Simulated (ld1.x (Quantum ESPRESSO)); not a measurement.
# Pseudopotential generation for Se: TM, LDA (PW92)

Do these settings give a usable potential? It is generated, then checked for transferability, scattering, ghosts and hardness.

The numbers are computed with ld1.x (Quantum ESPRESSO) 7.5 (LDA (PW92), scalar-relativistic, spin-unpolarised reference atom).

## 1. Settings

The settings as typed:

| Property | Result |
| --- | --- |
| element | selenium (Se, Z = 34) |
| type | norm-conserving Troullier–Martins (Kleinman–Bylander form) |
| frozen core | [Ar] |
| valence charge | 16 |
| reference configuration | 3d10 4s2 4p4 |
| partial waves | 4s (bound): rc 1.20 bohr; 4p (bound): rc 1.55 bohr; 3d (bound): rc 0.75 bohr |
| local potential | all-electron potential smoothed inside 0.65 bohr (lloc = -2) |
| core correction | a·sin(br)/r model core inside 0.70 bohr |

## 2. Generation

The input, Se.in:

```
 &input
   title='Se', zed=34., rel=1, dft='PW', iswitch=3,
   config='[Ar] 3d10 4s2 4p4',
   nld=3, rlderiv=1.70, eminld=-6.0, emaxld=5.0, deld=0.02
 /
 &inputp
   pseudotype=2, tm=.true., lloc=-2, rcloc=0.65,
   nlcc=.true., rcore=0.70,
   file_pseudopw='Se.UPF', file_wfcaegen='ae.wfc', file_wfcncgen='nc.wfc', file_beta='beta', file_chi='chi'
 /
3
4S  1  0   2.00   0.00  1.20  1.20  0.0
4P  2  1   4.00   0.00  1.55  1.55  0.0
3D  3  2  10.00   0.00  0.75  0.75  0.0
 &test
   configts(1)='3d10 4s2 4p4'
 /
```

Launch:

```sh
ld1.x < Se.in > Se.out
```

Output in Se.out (without the banner and most projector matrices):

```text
     Program LD1 v.7.5
     --------------------------- All-electron run ----------------------------

     Se
     scalar relativistic calculation

     atomic number is 34.00
     dft =PW   lsd =0 sic =0 latt =0  beta=0.20 tr2=1.0E-14
     Exchange-correlation= PW
                           (   1   4   0   0   0   0   0)
     mesh =1211 r(mesh) =  99.34906 a.u. xmin = -7.00 dx = 0.01250
     1 Ry =  13.60569312 eV, c = 137.03599908

     n l     nl                  e(Ry)          e(Ha)          e(eV)
     1 0     1S 1( 2.00)      -917.5321      -458.7661    -12483.6608
     2 0     2S 1( 2.00)      -117.9437       -58.9718     -1604.7055
     2 1     2P 1( 6.00)      -103.8475       -51.9237     -1412.9170
     3 0     3S 1( 2.00)       -15.6306        -7.8153      -212.6650
     3 1     3P 1( 6.00)       -11.2234        -5.6117      -152.7025
     3 2     3D 1(10.00)        -3.9239        -1.9620       -53.3874
     4 0     4S 1( 2.00)        -1.2850        -0.6425       -17.4832
     4 1     4P 1( 4.00)        -0.4892        -0.2446        -6.6554

     final scf error:  5.9E-15 reached in  25 iterations

     Etot =   -4853.578345 Ry,   -2426.789173 Ha,  -66036.297513 eV

     Ekin =    4950.969606 Ry,    2475.484803 Ha,   67361.373120 eV
     Encl =  -11707.502809 Ry,   -5853.751405 Ha, -159288.690458 eV
     Eh   =    2072.112906 Ry,    1036.056453 Ha,   28192.532311 eV
     Exc  =    -169.158048 Ry,     -84.579024 Ha,   -2301.512486 eV

     normalization and overlap integrals

     s(1S/1S) =  1.000000  <r> =   0.0441  <r2> =    0.0026  r(max) =   0.0287
     s(2S/2S) =  1.000000  <r> =   0.1962  <r2> =    0.0454  r(max) =   0.1651
     s(2P/2P) =  1.000000  <r> =   0.1713  <r2> =    0.0359  r(max) =   0.1318
     s(3S/3S) =  1.000000  <r> =   0.5752  <r2> =    0.3812  r(max) =   0.5021
     s(3P/3P) =  1.000000  <r> =   0.5904  <r2> =    0.4093  r(max) =   0.5021
     s(3D/3D) =  1.000000  <r> =   0.6311  <r2> =    0.4989  r(max) =   0.4487
     s(4S/4S) =  1.000000  <r> =   1.7888  <r2> =    3.6847  r(max) =   1.5085
     s(4P/4P) =  1.000000  <r> =   2.2971  <r2> =    6.2498  r(max) =   1.7970

     ------------------------ End of All-electron run ------------------------

     --------------------- Generating NC pseudopotential ---------------------

      Generating local potential from pseudized AE potential:
      Matching radius rcloc =   0.6500
      Enforcing V''(0)=0 (lloc=-2)

      Local pseudo, rcloc= 0.653 Estimated cut-off energy=    72.77 Ry

      Computing core charge for nlcc:

       r > 0.70 : true rho core
       r < 0.70 : rho core = a sin(br)/r    a=  25.46  b=   3.59

      Integrated core pseudo-charge :   7.37

      Wfc   4S  rcut= 1.190  Using Troullier-Martins method

      Wfc   4P  rcut= 1.566  Using Troullier-Martins method

      Wfc   3D  rcut= 0.759  Using Troullier-Martins method

     ------------------- End of pseudopotential generation -------------------

     [... the all-electron block is printed once more ...]


     Computing logarithmic derivative in   1.69878
     Computing logarithmic derivative in   1.69878
     Computing the partial wave expansion
     R is outside the sphere for l=    0 j= 0.00
     R is outside the sphere for l=    1 j= 0.00
     R is outside the sphere for l=    2 j= 0.00

     ---------------------- Testing the pseudopotential ----------------------

     Se
     scalar relativistic calculation

     atomic number is 34.00   valence charge is 16.00
     dft =PW   lsd =0 sic =0 latt =0  beta=0.20 tr2=1.0E-14
     mesh =1211 r(mesh) =  99.34906 xmin = -7.00 dx = 0.01250

     n l     nl             e AE (Ry)        e PS (Ry)    De AE-PS (Ry)
     3 2     3D   1(10.00)       -3.92390       -3.92399        0.00008
     1 0     4S   1( 2.00)       -1.28499       -1.28498       -0.00001
     2 1     4P   1( 4.00)       -0.48916       -0.48916       -0.00000

     eps = 5.6E-16  iter =  6

     Etot =   -4853.578345 Ry,   -2426.789173 Ha,  -66036.297513 eV
     Etotps =  -279.760070 Ry,    -139.880035 Ha,   -3806.329667 eV

     Ekin =     348.160320 Ry,     174.080160 Ha,    4736.962475 eV
     Encl =    -680.424896 Ry,    -340.212448 Ha,   -9257.652326 eV
     Ehrt =     225.351848 Ry,     112.675924 Ha,    3066.068088 eV
     Ecxc =     -53.003031 Ry,     -26.501516 Ha,    -721.142975 eV
     (Ecc =     -15.930363 Ry,      -7.965181 Ha,    -216.743626 eV)
     Epseu=    -119.844312 Ry,     -59.922156 Ha,   -1630.564929 eV

     ---------------------- End of pseudopotential test ----------------------
```

It took 2.2 s on 1 thread of Intel Xeon 6975P-C, shared host. (Generation and the later configuration tests together.)

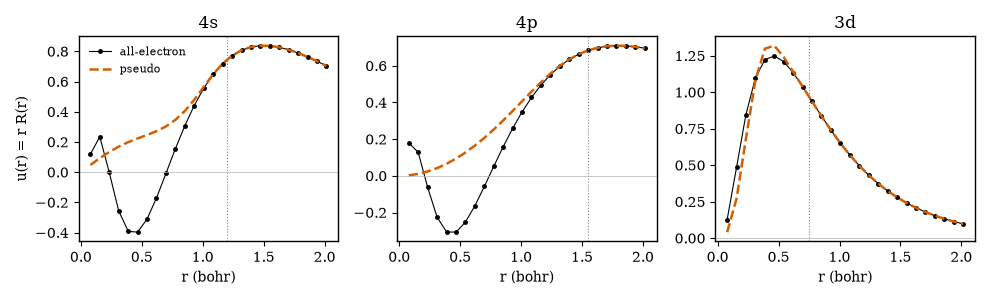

Bound waves of the atom and their pseudo partners (4s, 4p, 3d), with the matching radii dotted. The curves join 26 sampled radii, too few to resolve the innermost nodes.

## 3. Testing the new file in other configurations

The input, Se.test.in:

```
 &input
   title='Se', zed=34., rel=1, dft='PW', iswitch=2,
   config='[Ar] 3d10 4s2 4p4'
 /
 &test
   file_pseudo='Se.UPF', nconf=10,
   configts(1)='3d10 4s2 4p4',
   configts(2)='3d10 4s2 4p3',
   configts(3)='3d10 4s2 4p2',
   configts(4)='3d10 4s2 4p1',
   configts(5)='3d10 4s2 4p3.5',
   configts(6)='3d10 4s2 4p4.3',
   configts(7)='3d9 4s2 4p5',
   configts(8)='3d10 4s0 4p6',
   configts(9)='3d10 4s2 4p4', lsdts(9)=1,
   configts(10)='3d10 4s2 4p3', lsdts(10)=1
 /
```

Launch:

```sh
ld1.x < Se.test.in > Se.test.out
```

Se.test.out, the pseudopotential blocks, each with the warnings that came before it:

```text
     ---------------------- Testing the pseudopotential ----------------------

     Se
     scalar relativistic calculation

     atomic number is 34.00   valence charge is 16.00
     dft =PW   lsd =0 sic =0 latt =0  beta=0.20 tr2=1.0E-14
     mesh =1211 r(mesh) =  99.34906 xmin = -7.00 dx = 0.01250

     n l     nl             e AE (Ry)        e PS (Ry)    De AE-PS (Ry)
     3 2     3D   1(10.00)       -3.92390       -3.92398        0.00008
     1 0     4S   1( 2.00)       -1.28499       -1.28498       -0.00001
     2 1     4P   1( 4.00)       -0.48916       -0.48916       -0.00000

     eps = 1.7E-15  iter =  6

     Etot =   -4853.578345 Ry,   -2426.789173 Ha,  -66036.297513 eV
     Etotps =  -279.760070 Ry,    -139.880035 Ha,   -3806.329665 eV

     Ekin =     348.160320 Ry,     174.080160 Ha,    4736.962468 eV
     Encl =    -680.424895 Ry,    -340.212448 Ha,   -9257.652321 eV
     Ehrt =     225.351848 Ry,     112.675924 Ha,    3066.068092 eV
     Ecxc =     -53.003031 Ry,     -26.501516 Ha,    -721.142974 eV
     (Ecc =     -15.930363 Ry,      -7.965181 Ha,    -216.743626 eV)
     Epseu=    -119.844312 Ry,     -59.922156 Ha,   -1630.564929 eV

     ---------------------- End of pseudopotential test ----------------------

     ---------------------- Testing the pseudopotential ----------------------

     Se
     [...]
     n l     nl             e AE (Ry)        e PS (Ry)    De AE-PS (Ry)
     3 2     3D   1(10.00)       -4.69557       -4.66681       -0.02877  !
     1 0     4S   1( 2.00)       -1.99031       -1.98444       -0.00588  !
     2 1     4P   1( 3.00)       -1.14542       -1.14208       -0.00333

     eps = 6.1E-15  iter =  9

     Etot =   -4852.769589 Ry,   -2426.384795 Ha,  -66025.293827 eV
     Etotps =  -278.952594 Ry,    -139.476297 Ha,   -3795.343384 eV
     dEtot_ae =       0.808756 Ry
     dEtot_ps =       0.807477 Ry,   Delta E=       0.001279 Ry

     [...]
     ---------------------- End of pseudopotential test ----------------------

     ---------------------- Testing the pseudopotential ----------------------

     Se
     [...]
     n l     nl             e AE (Ry)        e PS (Ry)    De AE-PS (Ry)
     3 2     3D   1(10.00)       -5.59418       -5.51409       -0.08009  !
     1 0     4S   1( 2.00)       -2.78630       -2.76855       -0.01775  !
     2 1     4P   1( 2.00)       -1.88919       -1.87964       -0.00955  !

     eps = 6.8E-15  iter = 12

     Etot =   -4851.258877 Ry,   -2425.629438 Ha,  -66004.739535 eV
     Etotps =  -277.447905 Ry,    -138.723952 Ha,   -3774.871051 eV
     dEtot_ae =       2.319469 Ry
     dEtot_ps =       2.312165 Ry,   Delta E=       0.007303 Ry

     [...]
     ---------------------- End of pseudopotential test ----------------------

     ---------------------- Testing the pseudopotential ----------------------

     Se
     [...]
     n l     nl             e AE (Ry)        e PS (Ry)    De AE-PS (Ry)
     3 2     3D   1(10.00)       -6.59766       -6.44669       -0.15098  !
     1 0     4S   1( 2.00)       -3.65172       -3.61689       -0.03483  !
     2 1     4P   1( 1.00)       -2.70093       -2.68818       -0.01274  !

     eps = 7.4E-15  iter = 11

     Etot =   -4848.969198 Ry,   -2424.484599 Ha,  -65973.586869 eV
     Etotps =  -275.170023 Ry,    -137.585011 Ha,   -3743.878885 eV
     dEtot_ae =       4.609147 Ry
     dEtot_ps =       4.590048 Ry,   Delta E=       0.019100 Ry

     [...]
     ---------------------- End of pseudopotential test ----------------------

     ---------------------- Testing the pseudopotential ----------------------

     Se
     [...]
     n l     nl             e AE (Ry)        e PS (Ry)    De AE-PS (Ry)
     3 2     3D   1(10.00)       -4.29190       -4.28004       -0.01186  !
     1 0     4S   1( 2.00)       -1.62446       -1.62216       -0.00229
     2 1     4P   1( 3.50)       -0.80469       -0.80342       -0.00127

     eps = 9.7E-15  iter = 11

     Etot =   -4853.256075 Ry,   -2426.628037 Ha,  -66031.912797 eV
     Etotps =  -279.438038 Ry,    -139.719019 Ha,   -3801.948194 eV
     dEtot_ae =       0.322271 Ry
     dEtot_ps =       0.322032 Ry,   Delta E=       0.000238 Ry

     [...]
     ---------------------- End of pseudopotential test ----------------------

     ---------------------- Testing the pseudopotential ----------------------

     Se
     [...]
     n l     nl             e AE (Ry)        e PS (Ry)    De AE-PS (Ry)
     3 2     3D   1(10.00)       -3.72285       -3.72799        0.00514  !
     1 0     4S   1( 2.00)       -1.09649       -1.09732        0.00084
     2 1     4P   1( 4.30)       -0.31412       -0.31453        0.00041

     eps = 4.4E-15  iter = 15

     Etot =   -4853.698519 Ry,   -2426.849260 Ha,  -66037.932564 eV
     Etotps =  -279.880337 Ry,    -139.940168 Ha,   -3807.965970 eV
     dEtot_ae =      -0.120174 Ry
     dEtot_ps =      -0.120266 Ry,   Delta E=       0.000092 Ry

     [...]
     ---------------------- End of pseudopotential test ----------------------

     BEWARE! Errors in PS-KS equations
     Warning: n=1, l=0 expected 0 nodes, found 1
     Warning: n=2, l=1 expected 0 nodes, found 1
     Warning: n=3, l=2 expected 0 nodes, found 1
     ---------------------- Testing the pseudopotential ----------------------

     Se
     [...]
     n l     nl             e AE (Ry)        e PS (Ry)    De AE-PS (Ry)
     3 2     3D   1( 9.00)       -4.77229       -0.70407       -4.06822  !
     1 0     4S   1( 2.00)       -1.44795       -0.56458       -0.88338  !
     2 1     4P   1( 5.00)       -0.58285       -0.58285        0.00000

     eps = 5.7E-15  iter = 42

     Etot =   -4849.770607 Ry,   -2424.885304 Ha,  -65984.490598 eV
     Etotps =   -26.310389 Ry,     -13.155194 Ha,    -357.971076 eV
     dEtot_ae =       3.807738 Ry
     dEtot_ps =     253.449681 Ry,   Delta E=    -249.641943 Ry

     [...]
     ---------------------- End of pseudopotential test ----------------------

     ---------------------- Testing the pseudopotential ----------------------

     Se
     [...]
     n l     nl             e AE (Ry)        e PS (Ry)    De AE-PS (Ry)
     3 2     3D   1(10.00)       -4.14913       -4.11298       -0.03615  !
     1 0     4S   1( 0.00)       -1.40336       -1.39333       -0.01003  !
     2 1     4P   1( 6.00)       -0.57560       -0.57012       -0.00547  !

     eps = 1.6E-15  iter = 14

     Etot =   -4851.954000 Ry,   -2425.977000 Ha,  -66014.197177 eV
     Etotps =  -278.139341 Ry,    -139.069671 Ha,   -3784.278524 eV
     dEtot_ae =       1.624345 Ry
     dEtot_ps =       1.620729 Ry,   Delta E=       0.003616 Ry

     [...]
     ---------------------- End of pseudopotential test ----------------------

     ---------------------- Testing the pseudopotential ----------------------

     Se
     [...]
     n l     nl             e AE (Ry)        e PS (Ry)    De AE-PS (Ry)
     3 2     3D   1( 5.00)       -3.92341       -3.92401        0.00060
     1 0     4S   1( 1.00)       -1.32539       -1.32635        0.00096
     2 1     4P   1( 3.00)       -0.52732       -0.52807        0.00075
     3 2     3D   2( 5.00)       -3.90680       -3.91165        0.00485
     1 0     4S   2( 1.00)       -1.22498       -1.22462       -0.00035
     2 1     4P   2( 1.00)       -0.43370       -0.43326       -0.00044

     eps = 4.7E-15  iter = 24

     Etot =   -4853.624848 Ry,   -2426.812424 Ha,  -66036.930212 eV
     Etotps =  -279.807193 Ry,    -139.903596 Ha,   -3806.970796 eV
     dEtot_ae =      -0.046503 Ry
     dEtot_ps =      -0.047122 Ry,   Delta E=       0.000620 Ry

     [...]
     ---------------------- End of pseudopotential test ----------------------

     ---------------------- Testing the pseudopotential ----------------------

     Se
     [...]
     n l     nl             e AE (Ry)        e PS (Ry)    De AE-PS (Ry)
     3 2     3D   1( 5.00)       -4.69062       -4.67510       -0.01553  !
     1 0     4S   1( 1.00)       -2.05437       -2.05259       -0.00178
     2 1     4P   1( 3.00)       -1.20788       -1.20704       -0.00084
     3 2     3D   2( 5.00)       -4.66170       -4.65120       -0.01050  !
     1 0     4S   2( 1.00)       -1.87603       -1.87298       -0.00305
     2 1     4P   2( 0.00)       -1.03481       -1.03454       -0.00027

     eps = 6.7E-15  iter = 14

     Etot =   -4852.896852 Ry,   -2426.448426 Ha,  -66027.025324 eV
     Etotps =  -279.079918 Ry,    -139.539959 Ha,   -3797.075716 eV
     dEtot_ae =       0.681493 Ry
     dEtot_ps =       0.680153 Ry,   Delta E=       0.001341 Ry

     [...]
     ---------------------- End of pseudopotential test ----------------------
```

1 test gave no usable energy difference (3d9 4s2 4p5).

The tests as a table, with energies relative to 3d10 4s2 4p4. Spin-polarised rows fill open shells by Hund's rule and count from the unpolarised reference.

| valence configuration | charge | ΔE all-electron (eV) | error AE − PS (meV) |
| --- | --- | --- | --- |
| 3d10 4s2 4p3 | +1 | 11.004 | +17 |
| 3d10 4s2 4p2 | +2 | 31.558 | +99 |
| 3d10 4s2 4p1 | +3 | 62.711 | +260 |
| 3d10 4s2 4p3.5 | +0.5 | 4.385 | +3.2 |
| 3d10 4s2 4p4.3 | -0.3 | -1.635 | +1.3 |
| 3d10 4s0 4p6 | 0 | 22.100 | +49 |
| 3d10 4s2 4p4 (spin-polarised) | 0 | -0.633 | +8.4 |
| 3d10 4s2 4p3 (spin-polarised) | +1 | 9.272 | +18 |

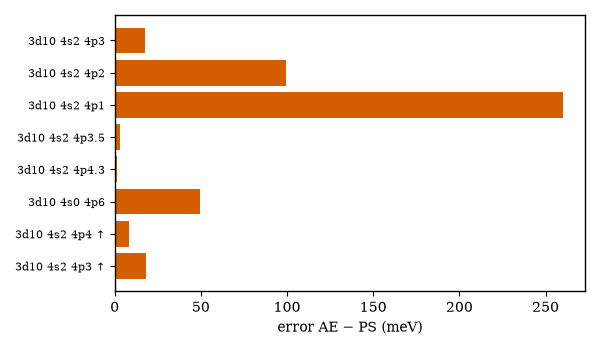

Error of the potential in each test configuration; ↑ marks spin-polarised tests.

## 4. Scattering by logarithmic derivatives

Taken from the files of the generation run. The phase is arctan(r·u′/u) with u = r·R, unwrapped, with energies in Ry. A pole is an energy at which the radial function vanishes at the test radius. The pseudo phase is shifted by a multiple of π to meet the all-electron one at the reference energy. Levels narrower than the energy grid can be missing from the poles. The last column is the largest difference on the grid between −1 and +1 Ry.

```tsv
channel	radius (bohr)	reference (Ry)	poles AE	poles PS	window around the reference with phases within 0.05 rad (Ry)	largest difference near zero (rad)
s	1.70	-1.28	3.16	3.01	the whole range	0.003
p	1.70	-0.49	none	0.06	below -0.1	3.053
d	1.70	-3.92	-3.79	-3.79	the whole range	0.005
```

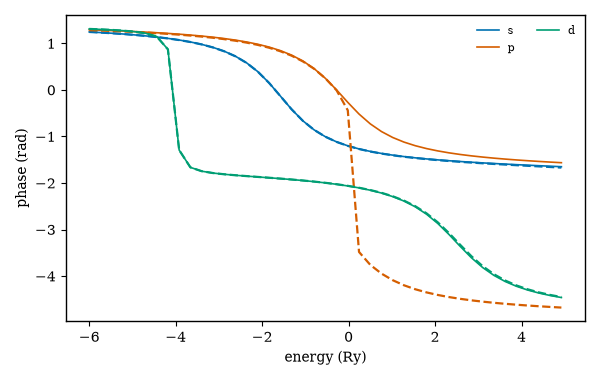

Phases by channel: all-electron solid, pseudo dashed.

## 5. Cutoff and ghost test in a Bessel basis

This step uses the generator's waves and projectors in a separate script. Basis: spherical Bessel functions vanishing at 20 bohr, q² up to the cutoff; potential fixed at the reference.

All-electron valence levels (Ry): 4s -1.2850, 4p -0.4892, 3d -3.9239. The lowest levels of each channel (Ry) by cutoff; the last column sums, over occupied levels, occupation times the distance from the level at 400 Ry. A positive value at high cutoff is not a bound level.

| cutoff (Ry) | s #1 | s #2 | p #1 | d #1 | f #1 | Σ f·Δε (mRy) |
| --- | --- | --- | --- | --- | --- | --- |
| 8 | -1.1495 | -0.0255 | -0.4819 | 0.0661 | 0.1165 | 40193.7 |
| 15 | -1.2945 | -0.0315 | -0.4846 | 0.0624 | 0.1165 | 39894.1 |
| 25 | -2.7776 | -0.9841 | -0.4886 | 0.0331 | 0.1165 | 40167.5 |
| 40 | -8.7942 | -1.2603 | -0.4890 | -0.1496 | 0.1165 | 37787.0 |
| 55 | -10.9455 | -1.2796 | -0.4891 | -0.3896 | 0.1165 | 35347.6 |
| 90 | -11.6850 | -1.2824 | -0.4891 | -1.0535 | 0.1165 | 28702.9 |
| 120 | -11.7085 | -1.2842 | -0.4892 | -1.7113 | 0.1165 | 22121.7 |
| 180 | -11.7140 | -1.2848 | -0.4892 | -3.0536 | 0.1165 | 8697.1 |
| 260 | -11.7179 | -1.2849 | -0.4892 | -3.8055 | 0.1165 | 1178.2 |
| 400 | -11.7185 | -1.2850 | -0.4892 | -3.9233 | 0.1165 | 0.0 |

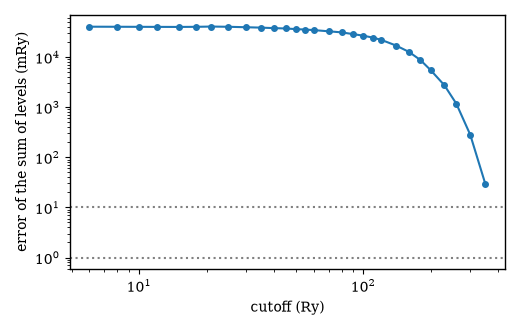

Occupation-weighted error of the valence levels against the cutoff; the dotted lines mark 10 and 1 mRy.

The sum stays within 10 mRy only somewhere over 300 Ry and within 1 mRy only somewhere over 300 Ry. The sum leaves out empty levels, which can need more. Ghost test: ghost state, bound below the all-electron valence or empty levels of the same l: s at -159.4 eV.

## 6. Outcome

| quantity | value |
| --- | --- |
| cutoffs for 10 and 1 mRy, occupied levels | over 300 Ry and over 300 Ry |
| bound ghosts | s at -159.44 eV |
| largest test error (AE − PS), unpolarised tests | +260 meV, for 3d10 4s2 4p1 (1 test unsolved) |
| largest phase difference near zero energy, channels read | 3.053 rad |

In words: It has a bound ghost (s), a state that the atom doesn't have, and that rules the file out. The worst unpolarised test, 3d10 4s2 4p1, is off by 260 meV on 62.7 eV; by total energies transferability rates as poor. That test lies far up in energy; among those under 40 eV, nearer to bonding, the largest error is 99 meV. Of the tests 1 gave no usable energy difference, which is a warning in itself. It counts as very hard, with over 300 Ry needed at the looser tolerance. The slowest occupied level is 3d: taken alone it needs over 300 Ry to come within 1 mRy, against 110 Ry for 4s. Of the channels read, p scatters worst near zero energy, by up to 3.05 rad. A step near π is an extra or missing state, not a misfit of shape. The pseudo curves have a pole with no partner nearby in the atom's: p at 0.06 Ry. At positive energy that is a spurious or a displaced resonance. These are tests on the free atom; a crystal test is still owed.
